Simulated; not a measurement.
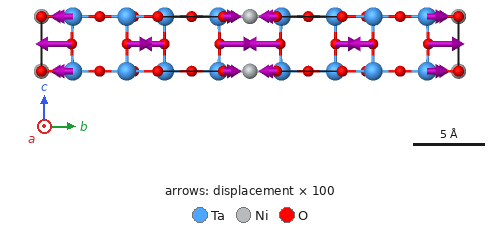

A relaxation of solid Ta$_{4}$NiO$_{11}$ (a generated structure, set up in Cmmm). The starting structure is drawn; purple arrows show the displacements (the part carried along by the change of the cell is left out), 100 times their true length.

A ball-and-stick model of the conventional cell (2 times the calculation's cell), seen along the a axis. Lengths and directions refer to the drawn axes.

The run lets cell and atoms move.

These are results of Kohn-Sham DFT of a periodic cell, PBEsol, built-in PAW, not measurements.

Input file:
```yaml
crystal:
  lattice:
    - [1.95495, -14.82973, 0.0]
    - [1.95495, 14.82973, 0.0]
    - [0.0, 0.0, 3.8859]
  atoms:
    - { symbol: Ta, position: [0.20437, 0.79563, 0.0] }
    - { symbol: Ta, position: [0.92451, 0.07549, 0.0] }
    - { symbol: Ta, position: [0.07549, 0.92451, 0.0] }
    - { symbol: Ta, position: [0.79563, 0.20437, 0.0] }
    - { symbol: Ni, position: [0.5, 0.5, 0.0], spin: 1.0 }
    - { symbol: O, position: [0.13987, 0.86013, 0.0] }
    - { symbol: O, position: [0.72107, 0.27893, 0.0] }
    - { symbol: O, position: [0.43645, 0.56355, 0.0] }
    - { symbol: O, position: [0.56355, 0.43645, 0.0] }
    - { symbol: O, position: [0.0, 0.0, 0.0] }
    - { symbol: O, position: [0.86013, 0.13987, 0.0] }
    - { symbol: O, position: [0.27893, 0.72107, 0.0] }
    - { symbol: O, position: [0.9279, 0.0721, 0.5] }
    - { symbol: O, position: [0.0721, 0.9279, 0.5] }
    - { symbol: O, position: [0.79436, 0.20564, 0.5] }
    - { symbol: O, position: [0.20564, 0.79436, 0.5] }
hamiltonian:
  xc: pbesol
  pseudopotentials: { kind: paw }
magnetization:
  spin_polarized: true
kpoints:
  mp_grid: { grid: [5, 5, 5] }
scf:
  occupations: { method: fermi_dirac, width: 0.05 }
output:
  forces: true
  stress: true
  eigenvalues: true
relax:
  f_tol: 0.01
  max_steps: 40
  cell: { stress_tol: 0.05 }
```

Command:
```bash
dft run input.yaml --threads 8 --pin off --max-ram 20480MiB --backend cpu --events-out ev --progress --plain --runs-dir out
```

Question: Which element moves most?

Answer: Oxygen: up to 0.026 Å, against 0.015 Å for tantalum.

Question: What did the optimiser do to the structure, and how much energy did it gain?

Answer: The energy falls by 0.108 eV per cell of the calculation in 5 accepted moves (8 points after the start). Largest force component: 0.28 eV/Å at the start, 0.0014 eV/Å at the end. The pressure goes from −5.36 to −0.01 GPa. The line search rejected the trial step at point 4 of the run, counted from 0. At 2 points the geometry stayed and the basis and grid were re-selected for the new cell (energy shift of 19.5 meV per cell of the calculation at most each time). The largest moves relative to the cell, 0.026 Å, are those of O atoms. By element the largest moves are O 0.026 Å, Ta 0.015 Å. Ni stays in place. The drawn cell changes as follows: a 3.910 → 3.880 Å (−0.8 %), b 29.659 → 29.332 Å (−1.1 %), c 3.886 → 3.858 Å (−0.7 %); the volume changes by −2.6 %. Near-neighbour distances that change, for instance: Ni–Ta 2.972 → 2.933 Å, O–Ta 2.239 → 2.199 Å, Ta–Ta 3.339 → 3.300 Å, Ni–O 1.885 → 1.851 Å. The space group stays Cmmm (No. 65).

Limits of the set-up: only the magnetic order of this start and cell was tried (total moment 0.4 μB per cell).

A run of the PBEsol cell relaxation behind this (16 atoms in its input) took 2.4 min of wall time on 8 threads of Arm Neoverse V1, with a peak memory of 1.6 GiB. The host was shared with other jobs. The program was a development build.
